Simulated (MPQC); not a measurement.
# One shape, several levels: BHClO (SMILES O[B]Cl)

We compute a comparison of 3 runs (UHF/STO-3G, UHF/3-21G, UPBE0/def2-SVP) of BHClO. 

The results are computed with MPQC 2.3.1.

1 further run of the same task is left out (it didn't finish).

## Step 1: Starting point

BHClO: 4 atoms, total charge 0, spin state doublet. As SMILES, `O[B]Cl`. Geometry: relaxed at PBE0-D4/def2-TZVP.

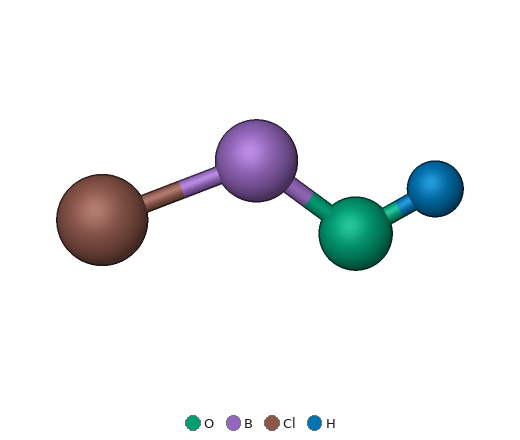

Viewed from a chosen angle; oxygen teal, boron purple, chlorine brown, hydrogen blue.

## Step 2: Energy and gradient at UHF/STO-3G (run 1)

run.in reads:

```
% BClHO
molecule<Molecule>: (
    symmetry = c1
    unit = angstrom
    { atoms geometry } = {
        O  [ 0.545600     0.191100    -0.589300 ]
        B  [ -0.429900     0.065600     0.312600 ]
        Cl [ -0.557200    -1.323200     1.352900 ]
        H  [ 0.497000     1.006200    -1.096500 ]
    }
)
basis<GaussianBasisSet>: (
    name = "STO-3G"
    molecule = $:molecule
    basisdir = "."
    puream = yes
)
mpqc: (
    checkpoint = no
    savestate = no
    restart = no
    do_energy = yes
    do_gradient = yes
    optimize = no
    mole<UHF>: (
        molecule = $:molecule
        basis = $:basis
        total_charge = 0
        multiplicity = 2
        memory = 1000000000
        print_evals = yes
        print_npa = yes
        maxiter = 120
        value_accuracy = 1e-08
        guess_wavefunction<UHF>: (
            molecule = $:molecule
            total_charge = 0
            multiplicity = 2
            memory = 1000000000
            value_accuracy = 1e-3
            basis<GaussianBasisSet>: (
                name = "STO-3G"
                molecule = $:molecule
            )
        )
    )
)
```

The basis set STO-3G is read from a file made from the Basis Set Exchange's data (not shown).

The run is started by

```console
$ mpqc run.in > run.out
```

The log of the run:

```text
MPQC: Massively Parallel Quantum Chemistry
[...]
      USCF::init: total charge = 0
[...]
      iter     1 energy = -552.4858515996 delta = 5.20747e-01
[...]
  <S^2>      = 0.755118
  total scf energy = -553.3904426806
[...]
Value of the MolecularEnergy: -553.3904426806
  Gradient of the MolecularEnergy:
      1    0.0007723475
      2    0.0301845411
      3   -0.0209385720
      4   -0.0033379471
      5   -0.0315655048
      6    0.0240168208
      7   -0.0006890565
      8    0.0252417086
      9   -0.0163908691
     10    0.0032546562
     11   -0.0238607449
     12    0.0133126203
[...]
      symmetry = c1
[...]
      nbasis = 20
[...]
    nalpha = 16
    nbeta = 15
[...]
```

Run time: 0.24 s. Hardware: 1 thread of Intel Xeon 6975P-C (Granite Rapids), shared host.

## Step 3: Energy and gradient at UHF/3-21G (run 2)

run.in reads:

```
molecule<Molecule>: (
  symmetry = c1
  unit = bohr
  { atoms geometry } = {
    O  [ 1.03103457   0.36112666  -1.11361561 ]
    B  [ -0.81239326   0.12396603   0.59072839 ]
    Cl [ -1.05295540  -2.50048561   2.55661047 ]
    H  [ 0.93919388   1.90144243  -2.07208470 ]
  }
)
basis<GaussianBasisSet>: (
  name = "3-21G"
  molecule = $:molecule
  basisdir = "."
  puream = yes
)
mpqc: (
  checkpoint = no
  savestate = no
  restart = no
  do_energy = yes
  do_gradient = yes
  optimize = no
  mole<UHF>: (
    molecule = $:molecule
    basis = $:basis
    total_charge = 0
    multiplicity = 2
    memory = 1000000000
    print_evals = yes
    print_npa = yes
    maxiter = 120
    value_accuracy = 1e-08
    guess_wavefunction<UHF>: (
      molecule = $:molecule
      total_charge = 0
      multiplicity = 2
      memory = 1000000000
      value_accuracy = 1e-3
      basis<GaussianBasisSet>: (
        name = "3-21G"
        molecule = $:molecule
      )
    )
  )
)
```

The basis set 3-21G is read from a file made from the Basis Set Exchange's data (not shown).

The run is started by

```console
$ mpqc -o run.out run.in
```

The log of the run:

```text
MPQC: Massively Parallel Quantum Chemistry
[...]
      USCF::init: total charge = 0
[...]
      iter     1 energy = -555.1123994830 delta = 2.60548e-01
[...]
  <S^2>      = 0.754197
  total scf energy = -556.8931579519
[...]
Value of the MolecularEnergy: -556.8931579519
  Gradient of the MolecularEnergy:
      1   -0.0068405321
      2   -0.0074179751
      3    0.0107190475
      4    0.0117755261
      5   -0.0091364399
      6   -0.0037267576
      7    0.0031340773
      8    0.0198339528
      9   -0.0159596692
     10   -0.0080690714
     11   -0.0032795378
     12    0.0089673793
[...]
      symmetry = c1
[...]
      nbasis = 33
[...]
    nalpha = 16
    nbeta = 15
[...]
```

Run time: 0.55 s. Hardware: 1 thread of Intel Xeon 6975P-C (Granite Rapids), shared host.

## Step 4: Energy and gradient at UPBE0/def2-SVP (run 3)

mol.in reads:

```
% BClHO
molecule<Molecule>: (
    symmetry = c1
    unit = angstrom
    { atoms geometry } = {
        O  [ 0.545600       0.191100      -0.589300 ]
        B  [ -0.429900       0.065600       0.312600 ]
        Cl [ -0.557200      -1.323200       1.352900 ]
        H  [ 0.497000       1.006200      -1.096500 ]
    }
)
basis<GaussianBasisSet>: (
    name = "def2-SVP"
    molecule = $:molecule
    basisdir = "."
    puream = yes
)
mpqc: (
    checkpoint = no
    savestate = no
    restart = no
    do_energy = yes
    do_gradient = yes
    optimize = no
    mole<UKS>: (
        molecule = $:molecule
        basis = $:basis
        total_charge = 0
        multiplicity = 2
        memory = 1000000000
        print_evals = yes
        print_npa = yes
        maxiter = 120
        value_accuracy = 1e-08
        functional<SumDenFunctional>: (
            a0 = 0.25
            coefs = [ 0.75 1 ]
            funcs: [ <PBEXFunctional>: () <PBECFunctional>: () ]
        )
        integrator<RadialAngularIntegrator>: ( grid = xfine )
        guess_wavefunction<UHF>: (
            molecule = $:molecule
            total_charge = 0
            multiplicity = 2
            memory = 1000000000
            value_accuracy = 1e-3
            basis<GaussianBasisSet>: (
                name = "MINI (Huzinaga)"
                molecule = $:molecule
            )
        )
    )
)
```

The basis set def2-SVP is read from a file made from the Basis Set Exchange's data (not shown).

The run is started by

```console
$ mpqc mol.in > mol.out
```

The log of the run:

```text
MPQC: Massively Parallel Quantum Chemistry
[...]
      USCF::init: total charge = 0
[...]
      iter     1 energy = -556.2525255570 delta = 5.16651e-01
[...]
  Integrated electron density error = 0.000135183351
  iter     1 energy = -560.1072915620 delta = 1.86224e-01
  Integrated electron density error = -0.000067317620
  iter     2 energy = -560.3859765667 delta = 2.39708e-02
[...]
  Integrated electron density error = 0.000000646083
  iter    23 energy = -560.4074152317 delta = 3.20839e-08
  Integrated electron density error = 0.000000646083
  iter    24 energy = -560.4074152317 delta = 2.11213e-08
  Integrated electron density error = 0.000000646083
  iter    25 energy = -560.4074152317 delta = 1.05617e-08
[...]
  <S^2>      = 0.752440
  total scf energy = -560.4074152317
[...]
  Integrated electron density error = 0.000000645399
  Total Gradient:
[...]
Value of the MolecularEnergy: -560.4074152317
  Gradient of the MolecularEnergy:
      1    0.0000367461
      2    0.0029254711
      3   -0.0019943793
      4   -0.0005968391
      5   -0.0032119505
      6    0.0026589519
      7    0.0000350137
      8    0.0025290350
      9   -0.0017299795
     10    0.0005250794
     11   -0.0022425556
     12    0.0010654069
[...]
        symmetry = c1
[...]
        nbasis = 51
[...]
      nalpha = 16
      nbeta = 15
[...]
```

Wall time 26 s (1 thread of Intel Xeon 6975P-C (Granite Rapids), shared host); peak memory 0.15 GiB.

## Step 5: Overview of the runs

```csv
run,level,starting guess,integration grid,energy (Eh),⟨S²⟩,largest force (eV/Å),wall time
1,UHF/STO-3G,STO-3G,–,-553.390443,0.755,2.047,0.24 s
2,UHF/3-21G,3-21G,–,-556.893158,0.754,1.319,0.55 s
3,UPBE0/def2-SVP,MINI (Huzinaga),xfine,-560.407415,0.752,0.217,26 s
```

## Step 6: Results

```
                       quantity          value
            run 3: total energy  -560.40742 Eh
                    run 3: ⟨S²⟩          0.752
run 3: largest force on an atom     0.217 eV/Å
```

What this shows: In run 1 the basis is minimal, so the values are rough. All runs together took 27 s, the longest 26 s.
